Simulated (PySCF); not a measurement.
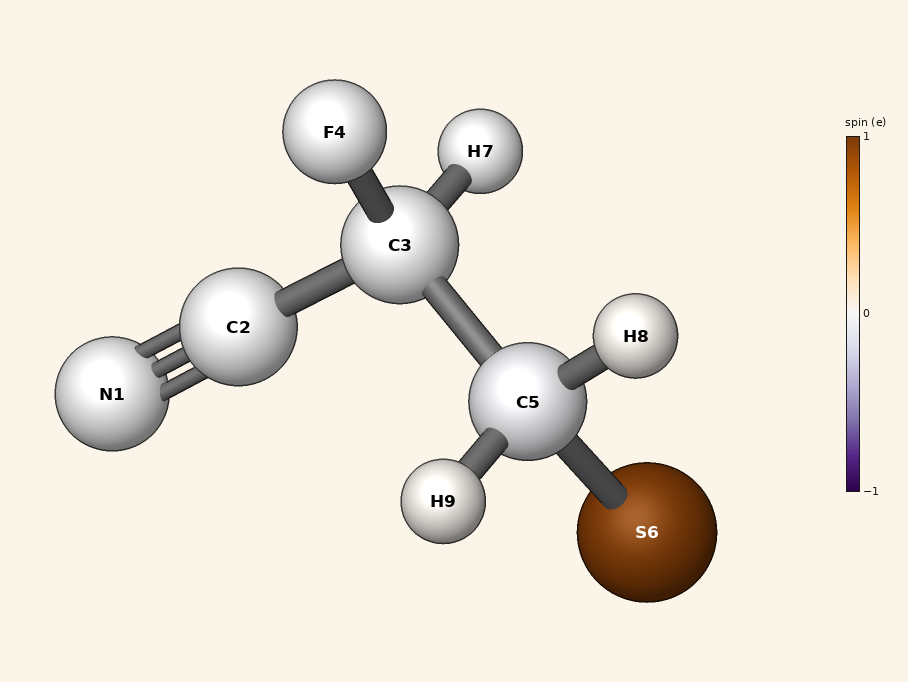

Atoms are coloured by their Mulliken spin populations. The species is neutral and a spin doublet. The computed structure is the end point of a GFN2-xTB optimisation. No frequency run is at hand to confirm it as a minimum. Properties computed with UKS B3LYP, pcH-1 on C F H N S, non-relativistic (PySCF 2.14.0).

Give the Mulliken spin populations atom by atom.

| atom | value (e) |
| --- | --- |
| N1 | 0.00 |
| C2 | 0.00 |
| C3 | 0.00 |
| F4 | 0.00 |
| C5 | −0.04 |
| S6 | 0.98 |
| H7 | 0.00 |
| H8 | 0.03 |
| H9 | 0.03 |

The run warned: orbitally degenerate or nearly so: second-order g, spin-orbit hyperfine and D do not apply.

Mulliken values depend strongly on the basis set.

Run time: the PySCF run behind this (9 atoms in its input) took 33 s of wall time on one thread of Arm Neoverse V1, with a peak memory of 0.66 GiB. The host was shared, so the time is rough.
